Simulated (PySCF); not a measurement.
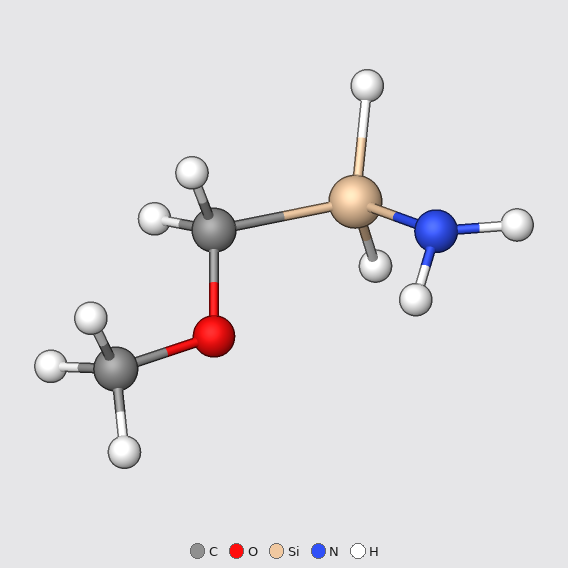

Simulated data, not a measurement (program: PySCF).

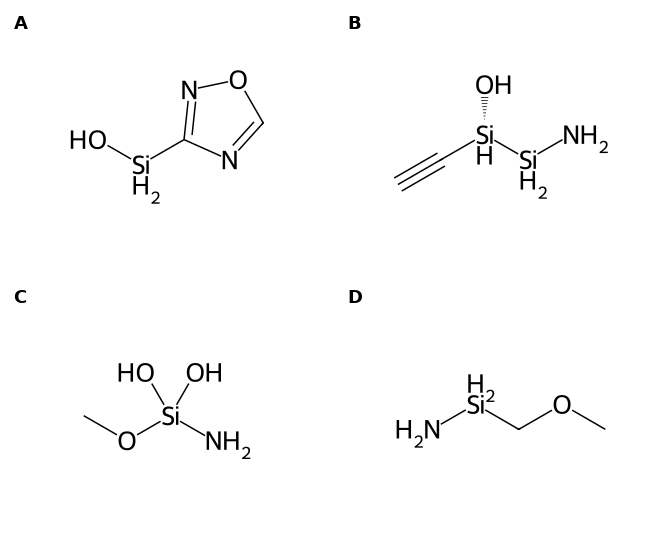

**Which structural formula matches the 3D model?**

D, `COC[SiH2]N`.

Timing: 4 timed runs behind this (inputs of 11 to 14 atoms) took 19 s to 2.2 min of wall time each, on one thread of various Intel Xeon processors. The hosts were shared with other jobs.
